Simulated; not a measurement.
Te2Mo (slab)

The calculation's input:

```
crystal:
  lattice:
    - [3.5404929454, 0.0, 0.0]
    - [-1.7702464727, 3.0661568327, 0.0]
    - [0.0, 0.0, 45.5343651168]
  atoms:
    - { symbol: Mo, position: [0.3333333333, 0.6666666667, 0.2295000136] }
    - { symbol: Te, position: [0.6666666667, 0.3333333333, 0.2689414205] }
    - { symbol: Te, position: [0.6666666667, 0.3333333333, 0.1901241041] }
    - { symbol: Mo, position: [0.6666666667, 0.3333333333, 0.3854201665] }
    - { symbol: Te, position: [0.3333333333, 0.6666666667, 0.4247960761] }
    - { symbol: Te, position: [0.3333333333, 0.6666666667, 0.3459787596] }
  periodic: [true, true, false]
kpoints:
  mp_grid: { grid: [12, 12, 1] }
  band_path:
    path:
      - [0.0, 0.0, 0.0]
      - [0.5, 0.0, 0.0]
      - [0.3333333333, 0.3333333333, 0.0]
      - [0.192708, 0.195313, 0.0]
    npoints: 1
hamiltonian:
  xc: pbe
scf:
  occupations: { method: fermi_dirac, width: 0.02 }
  n_extra_bands: 10
magnetization:
  noncollinear: true
  spin_orbit: true
output:
  forces: true
  stress: true
  eigenvalues: true
  write_density: true
  write_potential: true
  elf: true
  volumetric_format: npy
```

Command:

```sh
dft run input.yaml --threads 4 --pin off --max-ram 5529MiB --backend cpu --events-out ev --progress --plain --runs-dir out
```

Started from the bilayer, stacking AA' prototype, which need not be the ambient phase.

Level of theory: DFT, PBE with spin-orbit coupling, plane waves, PAW.

Core electrons are frozen (PAW), and the valence fields are smoothed inside the atomic spheres.

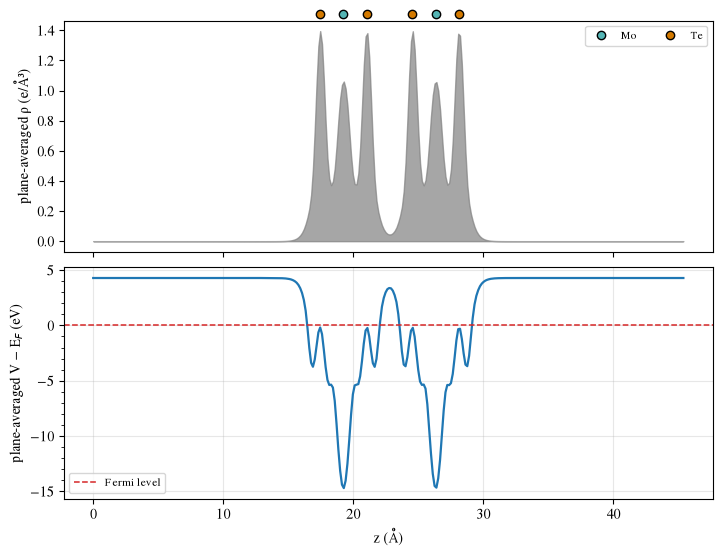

Figure 1. Plane average of the electrostatic potential energy of an electron and of the valence electron density across the slab. Circles mark the heights of the atoms.

**How far above the Fermi level of the calculation is the vacuum level?**

4.3 eV. The slab has a gap, so the Fermi level lies inside it and this isn't a work function in the metallic sense.

**What are the slab's thickness and the vacuum gap?**

The outermost nuclei are 10.7 Å apart, in 6 atomic planes; the vacuum between periodic images is 34.8 Å wide.

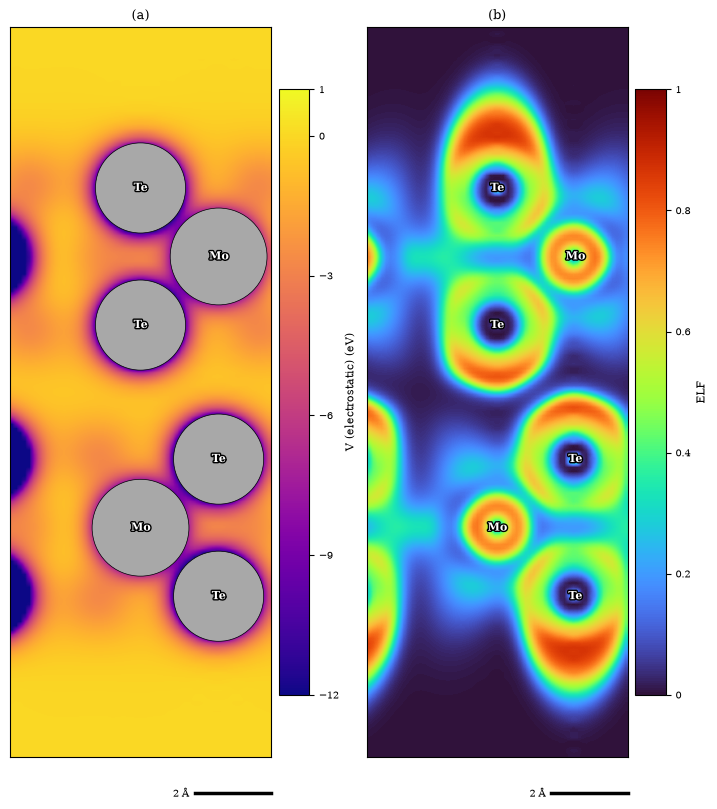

Figure 2. (a) electrostatic potential (local pseudopotential plus Hartree) felt by an electron; (b) electron localisation function on the (110) plane of the calculation cell, a cut from vacuum to vacuum. Grey discs cover the atomic cores in the potential map.

**What does the map show?**

The plane passes through Mo and Te nuclei. Te–Mo (2.72 Å): the ELF is about 0.55 at the midpoint. The features right at Mo lie inside the PAW spheres, where the map follows smoothed inner orbitals and isn't to be read closely. Outside the cores the potential energy rises away from the atoms and is highest in the vacuum; its zero is arbitrary.

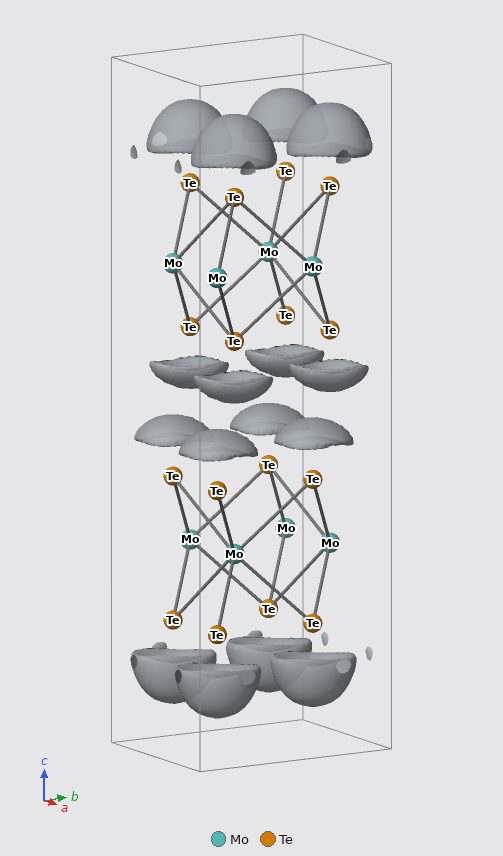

Figure 3. Isosurface of the electron localisation function at 0.7 (grey), seen slightly off an axis. Core shells and regions of very low density are left out. Sticks mark near contacts.

**Identify the bonds, lone pairs and shells in this picture.**

The ELF exceeds this value in four lobes on Te, pointing away from the bonds (lone pairs), counted in one cell of 6 atoms. Counts are for one cell; the picture repeats the cell along the surface.

Time and hardware: the run behind this (6 atoms in its input) took 2.2 min on 4 threads of Arm Neoverse V1, with a peak memory of 3.5 GiB. The host was shared, so the time is rough. The program was a development build.
